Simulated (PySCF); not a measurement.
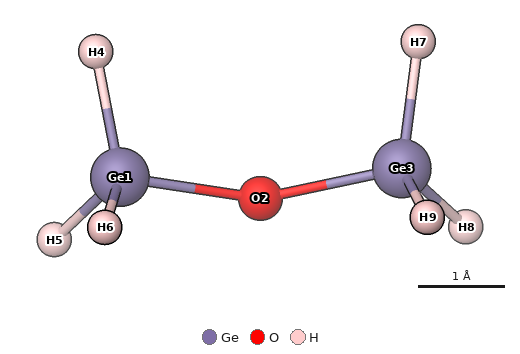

The input geometry (ball-and-stick view, seen at a tilt; atoms are numbered from 1 in the order of the input). Sticks mark near contacts.

Run report: Ge$_{2}$H$_{6}$O, NMR shielding calculation

The run: NMR shielding calculation of Ge$_{2}$H$_{6}$O, SMILES [GeH3][O][GeH3]. Method and program: GIAO PBE0/pcSseg-1 NMR shielding, non-relativistic, gas phase (PySCF 2.14.0).

The geometry comes from this level: GFN2-xTB. It belongs to a series of runs on one base structure; here: PBE0/pcSseg-1; conv 1e-06. Figures and captions count atoms from 1; the log counts them from 0 in places.

**Input file**
```
{"job": {"kind": "nmr", "xc": "PBE0", "basis": "pcSseg-1", "pop": false, "scf": {"conv": 1e-06}}, "charge": 0, "multiplicity": 1}
Ge     1.623595     0.271906     0.244984
O      0.025388     0.261460    -0.451527
Ge    -1.618335    -0.254890    -0.185751
H      2.071528    -1.147320     0.447087
H      2.422544     0.989866    -0.794412
H      1.574294     1.010226     1.551781
H     -1.638263    -1.749969    -0.046942
H     -2.310733     0.219555    -1.422842
H     -2.136455     0.405160     1.059682
```

The first line tells a small driver script what to run in PySCF; the rest is the geometry in Å.

Run on 1 CPU thread, shared host.

Launch command:
```bash
OMP_NUM_THREADS=1 python <driver script> task.json out
```

**The program's output**
```
final grid: 69520 points
cycle   1  E = -4231.5953293828  dE = -1.134e+00  |g| = 1.440e+00  |ddm| = 2.909e+00
cycle   2  E = -4231.1084190810  dE =  4.869e-01  |g| = 2.083e+00  |ddm| = 2.070e+00
cycle   3  E = -4231.7500055710  dE = -6.416e-01  |g| = 4.681e-01  |ddm| = 1.745e+00
cycle   4  E = -4231.7881314307  dE = -3.813e-02  |g| = 8.622e-02  |ddm| = 3.252e-01
cycle   5  E = -4231.7887344051  dE = -6.030e-04  |g| = 8.375e-03  |ddm| = 4.847e-02
cycle   6  E = -4231.7887425609  dE = -8.156e-06  |g| = 1.029e-03  |ddm| = 6.692e-03
cycle   7  E = -4231.7887429444  dE = -3.835e-07  |g| = 2.705e-04  |ddm| = 1.612e-03
converged SCF energy = -4231.7887429444

GIAO shielding tensors (ppm)
atom      isotropic    diamagn.    paramagn.     s11        s22        s33       span
  0 Ge    1397.778    2756.148   -1358.370   1272.125   1283.320   1637.888    365.763
  1 O      378.885     408.916     -30.031    267.387    429.752    439.516    172.128
  2 Ge    1397.889    2756.151   -1358.262   1271.970   1283.268   1638.430    366.459
  3 H       26.695      29.028      -2.333     19.836     22.751     37.497     17.661
  4 H       26.684      28.765      -2.081     19.546     22.524     37.983     18.437
  5 H       26.698      29.018      -2.321     19.835     22.755     37.503     17.668
  6 H       26.701      29.044      -2.343     19.840     22.755     37.509     17.669
  7 H       26.684      28.768      -2.083     19.553     22.519     37.981     18.428
  8 H       26.700      29.025      -2.325     19.839     22.752     37.507     17.668
```

**Summary**

| quantity | value |
| --- | --- |
| outcome | converged |
| total energy | −4231.788743 hartree |
| HOMO | −8.11 eV |
| LUMO | 0.06 eV |
| dipole moment | 0.82 D |
| isotropic shielding, Ge | 1397.8 to 1397.9 ppm |
| isotropic shielding, O | 378.9 ppm |
| isotropic shielding, H | 26.7 ppm |
| wall time | 7.5 s |
| peak memory | 0.67 GiB |

Settings chosen away from the usual ones: PBE0/pcSseg-1; conv 1e-06. Spin–orbit coupling is left out, which matters for the heavy atoms.

Hardware used: one thread of Arm Neoverse V1. The machine was shared with other jobs.
